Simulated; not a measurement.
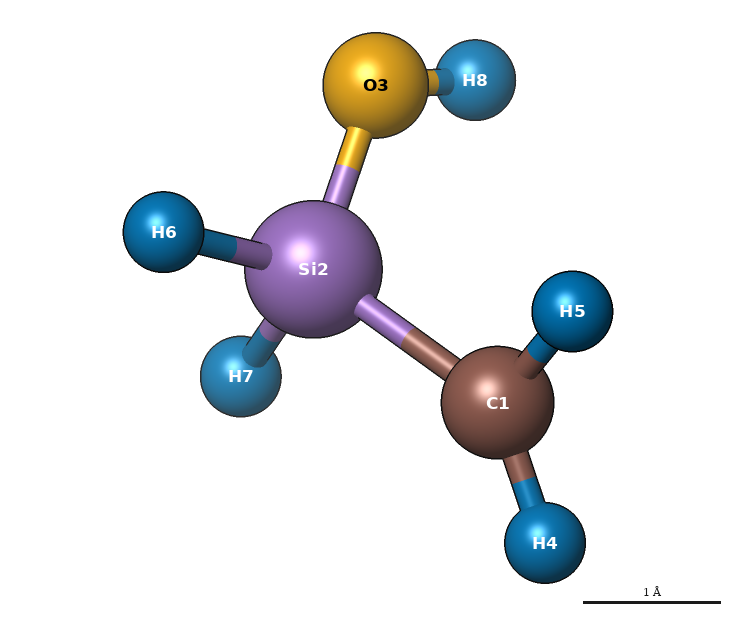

Simulated data, not a measurement (program: the program).

Atoms carry their numbers in the input. The species is neutral and a spin doublet. Geometry: moved along internal coordinates away from the minimum.

What are the angles Si2–C1–H4, Si2–C1–H5, H4–C1–H5, C1–Si2–O3, C1–Si2–H6, C1–Si2–H7, O3–Si2–H6, O3–Si2–H7, H6–Si2–H7, Si2–O3–H8?

```tsv
angle	degrees
Si2–C1–H4	137.8
Si2–C1–H5	107.5
H4–C1–H5	114.6
C1–Si2–O3	112.2
C1–Si2–H6	111.4
C1–Si2–H7	108.0
O3–Si2–H6	104.2
O3–Si2–H7	111.6
H6–Si2–H7	109.4
Si2–O3–H8	117.1
```

The PBE-D4/def2-TZVPP run behind this (8 atoms in its input) needed 4.7 s of wall time on 4 threads (processor not recorded). The program was a development build.
